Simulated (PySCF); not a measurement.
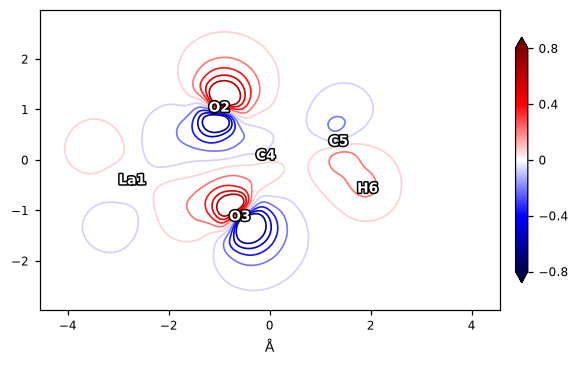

Figure 1: C2H3LaO2 (charge +2). The HOMO on the plane of atoms La1, C4 and O3 (values in Å⁻³ᐟ²; the overall sign is arbitrary).

Core potentials replace the inner electrons of La.

Theory: RKS TPSS, La lcecp-1-SVP with ECP46, O def2-SVP, C def2-SVP, H def2-SVP; non-relativistic Hamiltonian with scalar-relativistic core potentials where named; density fitting (PySCF 2.14.0).

The calculation's input:

```
mol = gto.M(atom='''
La     0.01702     0.00000    -0.63313
O      1.09111     0.00000     1.34179
O     -1.10382     0.00000     1.32258
C     -0.01511     0.00000     2.05695
C     -0.02513     0.00000     3.52397
H     -1.05207     0.00000     3.91510
H      0.54395    -0.88155     3.88519
H      0.54395     0.88155     3.88519''',
    basis={'La': 'lcecp-1-SVP', 'O': 'def2-SVP', 'C': 'def2-SVP', 'H': 'def2-SVP'},
    ecp={'La': 'lcecp-1-SVP'},
    charge=2, spin=0)
mf = dft.RKS(mol, xc='TPSS')
mf.grids.atom_grid = (75, 302)  # f atoms: at least (60, 302), unpruned
mf = mf.density_fit()  # La AutoAux, O def2-universal-JKFIT, C def2-universal-JKFIT, H def2-universal-JKFIT
mf.conv_tol = 1e-09; mf.max_cycle = 55
mf.kernel(dm0)
```

Command:

```sh
OMP_NUM_THREADS=2 python run.py
```

**Describe this orbital and give its energy.**

By Hirshfeld shares it lies mainly on O3 (about 40 %) and O2 (about 35 %); largely a combination of lone pairs on O3 and O2. Its energy is −17.27 eV.

Run time: the PySCF run behind this (8 atoms in its input) took 49 s of wall time on 2 threads of Arm Neoverse N1. The host was shared, so the time is rough.
